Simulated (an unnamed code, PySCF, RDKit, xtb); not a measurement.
**CuSiNHO+: from the formula to a structure**

Only the formula CuSiNHO+ is given (charge +1). Aim: find the structure of lowest free energy at 298.15 K, then its properties.

Plan: many cheap relaxations first (GFN2-xTB), then density-functional screening, relaxation at PBE0-D3(BJ)/def2-SVP, vibrations and a final energy. The numbers are computed, not measured.

7 further runs of the same task are left out: 7 set aside as unsound or not needed.

## 1. Possible bonding patterns

All bonding patterns within simple valence rules are listed by program: one Lewis structure each, at most two rings and one unusual centre or charged pair. O–O, O–halogen and N–halogen bonds and N–N–N chains are not drawn. That gives 49 candidates.

c023 O=[N+]=[Si+][CuH-]; c037 [Cu][N@]1[OH+][Si]1 (triplet); c043 O=[NH+][Si][Cu]; c107 [Cu][O+]1N=[SiH]1; c140 O[Si]#[N+][Cu]; c171 [Si]=[O+][NH][Cu]; c183 O1[N@@H+]2[Cu-][Si+]12; c193 [NH+]1=[Si+][Cu-][O]1; c210 O=[Si]=[NH+][Cu]; c225 [SiH]/[O+]=[N]/[Cu]; c278 [NH+]1=[Si]2[Cu-][O+]12; c282 O=[N+]1[SiH+][Cu-]1; c283 [Cu][N+]1=[SiH]O1; c284 O[N+](=[Si])[Cu] (triplet); c298 [SiH]#[N+][O][Cu]; c355 [OH][Cu-][N+]#[Si+]; c391 N#[Si][OH+][Cu]; c414 [Cu][O+]1N[Si]1 (triplet); c429 [SiH+]=[N+]1[O][Cu-]1; c445 [O+]1=[N+]2[Cu-][Si@H]12; c449 O=[NH+][Si][Cu] (triplet); c457 [Cu][Si]1=[NH+]O1; c481 N=[O+][Si][Cu]; c497 O[N+]1=[Si+][Cu-]1; c499 [CuH-][N+]1=[Si+]O1; c508 [SiH]/[O+]=[N]\[Cu]; c512 [SiH]1=[N+]2[Cu-][O+]12; c535 [Si]=N[OH+][Cu]; c547 [SiH]/[O+]=[N]/[Cu] (triplet); c556 [Cu][N@@H+]1O[Si]1 (triplet); c565 O=[N+]([SiH])[Cu] (triplet); c628 [Si]=[NH+][O][Cu] (triplet); c645 O=[N+]=[SiH][Cu]; c647 [Cu][Si@@H]1N=[O+]1; c652 [NH+]#[Si][O][Cu]; c655 O=[N+]([SiH])[Cu]; c687 [N+]1=[O+][Cu-][SiH]=1; c729 O[N+](=[Si])[Cu]; c738 O[N+]#[Si][Cu]; c748 [Si]=[O+][NH][Cu] (triplet); and 9 more.

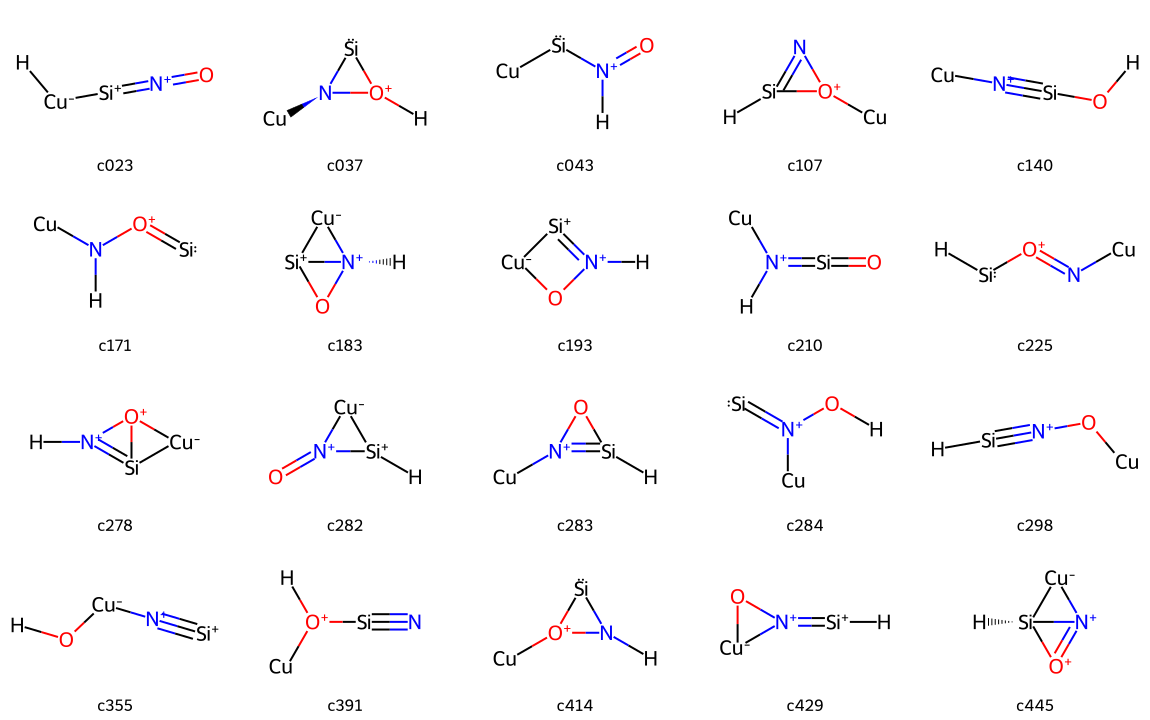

Structural formulas of the candidates (the first 20).

Candidates are built by distance geometry, with a force field where one applies, in up to four conformers (letters a to d). 10 starts with atoms placed at random are added, to find patterns that the rules miss.

## 2. Cheap relaxation of all starts

All 86 starts are relaxed the same way. One of them, c547b (enumerated, embedded by distance geometry and UFF), in full:

Contents of start.xyz:

```xyz
5
c547b
Cu     1.832447    -1.069343     3.642311
N      0.094580    -1.506838     2.720103
O     -0.032306    -0.822404     1.794334
Si    -1.380576    -1.113230     0.926888
H     -2.670929    -1.121474     1.860417
```

Run with:

```
xtb start.xyz --gfn 2 --opt --chrg 1 --uhf 2
```

The program printed, cut to the lines that bear on the results:

```text
* xtb version 6.7.1
[...]
          :  # basis functions                  29          :
[...]
          :  # electrons                        26          :
[...]
          :  Hamiltonian                  GFN2-xTB          :
[...]
          :  net charge                          1          :
          :  unpaired electrons                  2          :
[...]
   *** convergence criteria satisfied after 17 iterations ***
[...]
   *** GEOMETRY OPTIMIZATION CONVERGED AFTER 46 ITERATIONS ***
[...]
   *** convergence criteria satisfied after 3 iterations ***
[...]
         ::                     SUMMARY                     ::
         :::::::::::::::::::::::::::::::::::::::::::::::::::::
         :: total energy             -12.537256135523 Eh    ::
         :: gradient norm              0.000278293876 Eh/a0 ::
         :: HOMO-LUMO gap              1.993543305857 eV    ::
         ::.................................................::
         :: SCC energy               -12.571053931137 Eh    ::
         :: -> isotropic ES            0.103121073455 Eh    ::
         :: -> anisotropic ES         -0.004279468976 Eh    ::
         :: -> anisotropic XC         -0.010140074043 Eh    ::
         :: -> dispersion             -0.002681707029 Eh    ::
         :: repulsion energy           0.033797795614 Eh    ::
         :: add. restraining           0.000000000000 Eh    ::
         :: total charge               1.000000000000 e     ::
         :::::::::::::::::::::::::::::::::::::::::::::::::::::
[...]
        14        1.0000           -0.5125332             -13.9467 (HOMO)
        15                         -0.4392718             -11.9532 (LUMO)
[...]
          | TOTAL ENERGY              -12.537256135523 Eh   |
          | GRADIENT NORM               0.000278293876 Eh/α |
          | HOMO-LUMO GAP               1.993543305857 eV   |
           -------------------------------------------------
[...]
```

## 3. What the search left

83 of the 86 relaxations converged; 47 ended on a minimum already found. 36 distinct structures remain, the lowest 22 here:

```
label             start           SMILES after     spin  energy (kcal/mol)           note
c652a  drawn and random      [NH][Si][O][Cu] ‡  singlet                0.0               
 c446  random and drawn       O=[Si]=[NH+][Cu]  singlet                2.3               
c140a  drawn and random      [OH][Si][N][Cu] ‡  singlet               19.2               
 c436  random and drawn        N#[Si][OH+][Cu]  singlet               54.7               
c278a             drawn      [Cu][Si]1=[NH+]O1  singlet               57.1  bonds changed
 c293  random and drawn         O[N+]#[Si][Cu]  singlet               58.5               
c171a             drawn      [Si]=[O+][NH][Cu]  singlet               69.8               
c886a  drawn and random  [Si]1[NH]2[Cu][O]12 ‡  singlet               70.2  bonds changed
c805a             drawn     [Cu][N@@H+]1O[Si]1  singlet               70.8               
c497a             drawn    [OH][N]1[Si][Cu]1 ‡  singlet               77.9               
c193a             drawn    [NH]1[O][Cu][Si]1 ‡  singlet               78.7               
c729a             drawn       O[N+](=[Si])[Cu]  singlet               79.4               
c512a             drawn      [O][SiH][N][Cu] ‡  singlet               80.4  bonds changed
c414b             drawn      [NH][Si][O][Cu] ‡  triplet               80.8  bonds changed
c107a             drawn      [O][SiH][N][Cu] ‡  singlet               81.9  bonds changed
c886b             drawn      [Si]=[NH+][O][Cu]  singlet               83.8               
c481a             drawn      [NH][O][Si][Cu] ‡  singlet               85.2               
c655a             drawn      [SiH]#[N+][O][Cu]  singlet               88.1  bonds changed
c429a             drawn      [SiH]#[N+][O][Cu]  singlet               91.1  bonds changed
c282a             drawn       O=[N+]=[SiH][Cu]  singlet               98.7  bonds changed
c355b             drawn      [OH][Cu][N][Si] ‡  singlet               98.7               
c946b             drawn      [OH][Cu][N][Si] ‡  triplet              101.2  bonds changed
```

‡ marks the bonded skeleton alone, with all bonds drawn single: no Lewis structure was assigned that passes a check against the bond lengths.

GFN2-xTB has no spin polarisation, so it can't rank spin states and is rough for open shells.

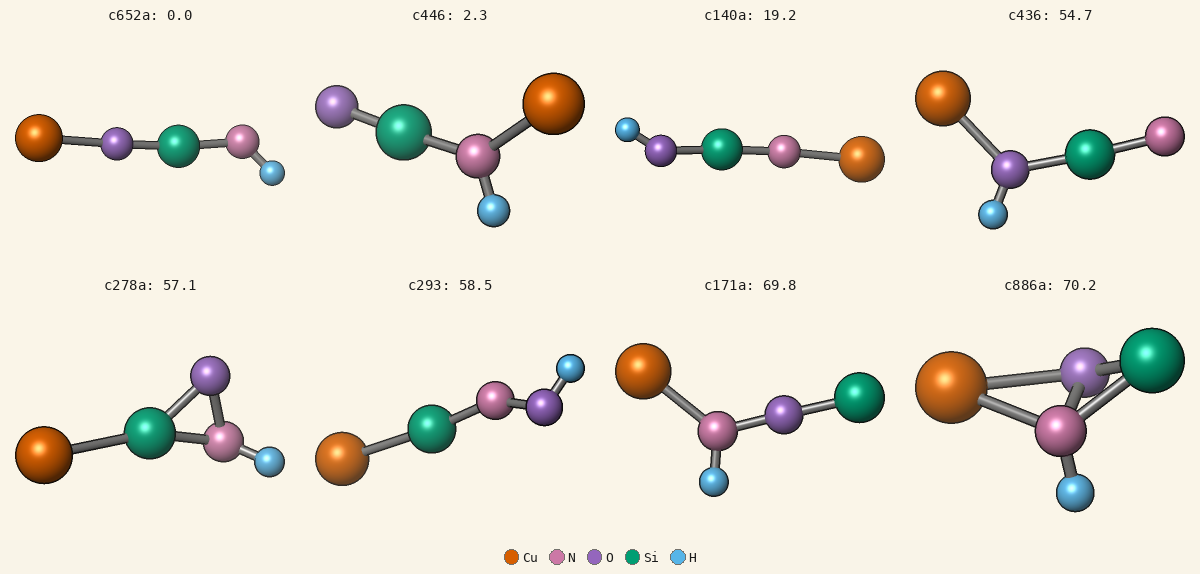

The 8 lowest minima that did not fall apart, with their GFN2-xTB energies in kcal/mol.

## 4. Screening with a density functional

A choice of the minima (the low ones first, few conformers of a pattern, up to a cap) and the lowest that fell apart get a single point at r2SCAN-D4/def2-SVP on the tight-binding geometry, and one at HF/STO-3G for comparison. The lowest singlets are also tried as triplets at the same geometry (label ending in t). The first, c652a:

Contents of input.yaml:

```yaml
crystal:
  periodic: [false, false, false]
  atoms:
    - {symbol: Cu, position_ang: [2.346034, -2.518714, 3.103475]}
    - {symbol: N, position_ang: [-1.783067, -0.024774, 1.703006]}
    - {symbol: O, position_ang: [0.725975, -1.657078, 2.535107]}
    - {symbol: Si, position_ang: [-0.536634, -0.931106, 2.101176]}
    - {symbol: H, position_ang: [-2.628497, -0.332283, 1.228597]}
basis:
  gaussian: {orbitals: def2-SVP}
total_charge: 1
output: {orbitals: {seedname: orbitals}}
scf: {lower_state_search: "off"}
hamiltonian: {xc: {name: r2SCAN}, dispersion: d4}
```

Run with:

```
dft run input.yaml --threads 1 --pin off --max-ram 2610MiB --events-out events.jsonl --progress --plain --runs-dir runs
```

The program printed, cut to the lines that bear on the results:

```text
Warning: RAYON_NUM_THREADS=1 ignored (pool sized by the plan → 1); use --threads N
Functional definition: r2SCAN
  name "r2SCAN"
[...]
953 factors; their error is unknown
[...]
mean field -56049.15485086 eV, -2059.7684492874 hartree, gradient 1.8e-6 eV, S^2 0.000000; 0 other end points of the search recorded, 0 dependent functions left out
reference -56049.15487101 eV, -2059.7684500280 hartree; 29, 29 occupied and 53, 53 virtual orbitals, 953 factors
Total energy: -56049.17886372 eV, -2059.7693317439 hartree
Checks for a lower state left out: stability, starts, cluster_reference, orbital_swaps, neighbouring_geometries, increment
```

Run time: 6.3 s. Hardware: 1 thread of AMD EPYC (Zen 3), shared host; peak memory 0.12 GiB.

Relative energies in kcal/mol, each column from its lowest structure that stays in one piece:

| label | SMILES | spin | GFN2-xTB | HF/STO-3G | r2SCAN-D4/def2-SVP |
| --- | --- | --- | --- | --- | --- |
| c652a | [NH][Si][O][Cu] ‡ | singlet | 0.0 | 5.0 | 0.0 |
| c446 | O=[Si]=[NH+][Cu] | singlet | 2.3 | 0.0 | 0.3 |
| c140a | [OH][Si][N][Cu] ‡ | singlet | 19.2 | 12.6 | 13.8 |
| c140at | [OH][Si][N][Cu] ‡ | triplet | – | – | 53.5 |
| c652at | [NH][Si][O][Cu] ‡ | triplet | – | – | 55.3 |
| c446t | O=[Si]=[NH+][Cu] | triplet | – | – | 59.5 |
| c436 | N#[Si][OH+][Cu] | singlet | 54.7 | 58.3 | 65.4 |

‡ marks the bonded skeleton alone, with all bonds drawn single: no Lewis structure was assigned that passes a check against the bond lengths.

## 5. Patterns that tight binding lost

Some ordinary bonding patterns rearranged or fell apart under GFN2-xTB. Their starts are relaxed at r2SCAN-D4/def2-SVP instead (label ending in r). The first, c107ar:

Contents of input.yaml:

```yaml
crystal:
  periodic: [false, false, false]
  atoms:
    - {symbol: Cu, position_ang: [-2.767234, 0.092615, 1.804912]}
    - {symbol: "N", position_ang: [-0.552343, -2.116830, 1.507753]}
    - {symbol: O, position_ang: [-0.973432, -0.844628, 2.063027]}
    - {symbol: Si, position_ang: [0.518593, -1.379074, 2.323054]}
    - {symbol: H, position_ang: [1.839146, -1.204089, 2.986430]}
basis:
  gaussian: {orbitals: def2-SVP}
total_charge: 1
hamiltonian: {xc: r2scan, dispersion: d4}
scf: {lower_state_search: off}
relax: {f_tol: 0.01}
output: {orbitals: {seedname: orbitals}}
```

Run with:

```
dft run input.yaml --threads 1 --pin off --max-ram 2610MiB --events-out events.jsonl --progress --plain --runs-dir runs
```

The program printed, cut to the lines that bear on the results:

```text
Warning: RAYON_NUM_THREADS=1 ignored (pool sized by the plan → 1); use --threads N
[...]
[... 2 set-up lines as earlier in the session ...]
[...]
953 factors; their error is unknown
[...]
mean field -56044.29960787 eV, -2059.5900223985 hartree, gradient 1.8e-6 eV, S^2 0.000000; 0 other end points of the search recorded, 0 dependent functions left out
[...]
reference -56044.29963662 eV, -2059.5900234550 hartree; 29, 29 occupied and 53, 53 virtual orbitals, 953 factors
[...]
Atom 1 at    -0.881591    -2.053612     1.399382 Å, force    -0.000396     0.000091    -0.000034 eV/Å
Atom 2 at    -0.781282     0.005085     2.583513 Å, force    -0.002715     0.001877     0.000000 eV/Å
Atom 3 at     0.252369    -1.235500     2.318849 Å, force     0.000937    -0.001892    -0.000817 eV/Å
Atom 4 at     1.633151    -1.385626     2.801867 Å, force     0.002132    -0.000392     0.000700 eV/Å
Dipole moment:     0.204749    -0.022828     0.071363 e Å
Checks for a lower state left out: stability, starts, cluster_reference, orbital_swaps, neighbouring_geometries, increment
```

Wall time 1.9 min (1 thread of AMD EPYC (Zen 3), shared host); peak memory 0.16 GiB.

Energies at r2SCAN-D4/def2-SVP after that relaxation, from the lowest structure of the screen (which was not relaxed at this level):

| label | SMILES | spin | energy (kcal/mol) |
| --- | --- | --- | --- |
| c107ar | [N]1[SiH][O][Cu]1 ‡ | singlet | 36.1 |
| c861ar | [N][Si]([OH])[Cu] ‡ | singlet | 59.8 |

‡ marks the bonded skeleton alone, with all bonds drawn single: no Lewis structure was assigned that passes a check against the bond lengths.

(Continued in part 2 of 3.)
